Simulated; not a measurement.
# Neighbours in Ba₂Sn, shell by shell

Ba₂Sn (space group Pn3̄m, No. 224); a = 7.469 Å. This is the relaxed structure, by PBEsol.

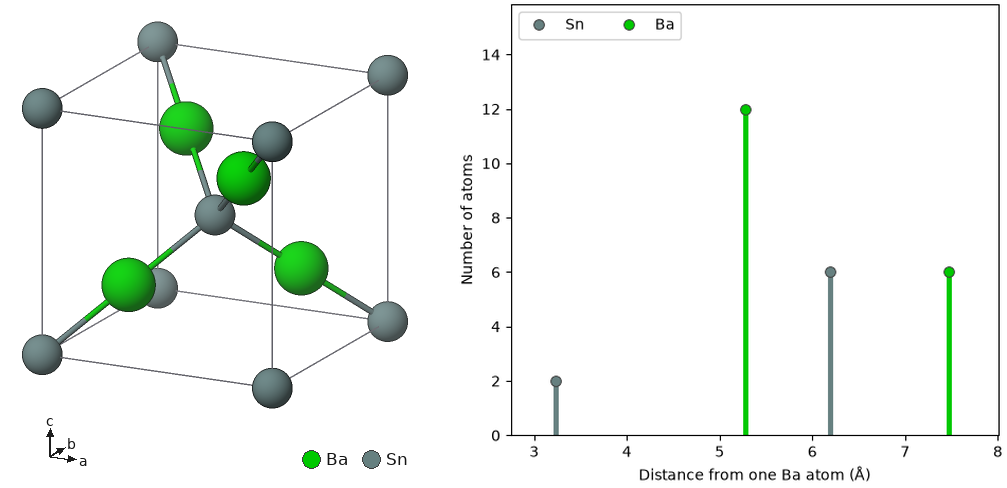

Counting outward from one Ba, the atoms come in shells: 2 Sn at 3.23 Å, 12 Ba at 5.28 Å, 6 Sn at 6.19 Å and 6 Ba at 7.47 Å. A pair distribution function has its peaks at these distances, each broadened by the atoms' motion. The nearest other Ba atoms lie 5.28 Å away, 1.63 times as far as the first shell.

| distance (Å) | element | atoms |
| --- | --- | --- |
| 3.234 | Sn | 2 |
| 5.282 | Ba | 12 |
| 6.193 | Sn | 6 |
| 7.469 | Ba | 6 |

This arrangement was built for the calculation; it isn't taken from a measured crystal.

The run (cell relaxation, PBEsol, Ba2Sn, 6 atoms, k-mesh 4×4×4, cutoff 420 eV) took 21 s on 8 threads of Arm Neoverse N1, shared host.
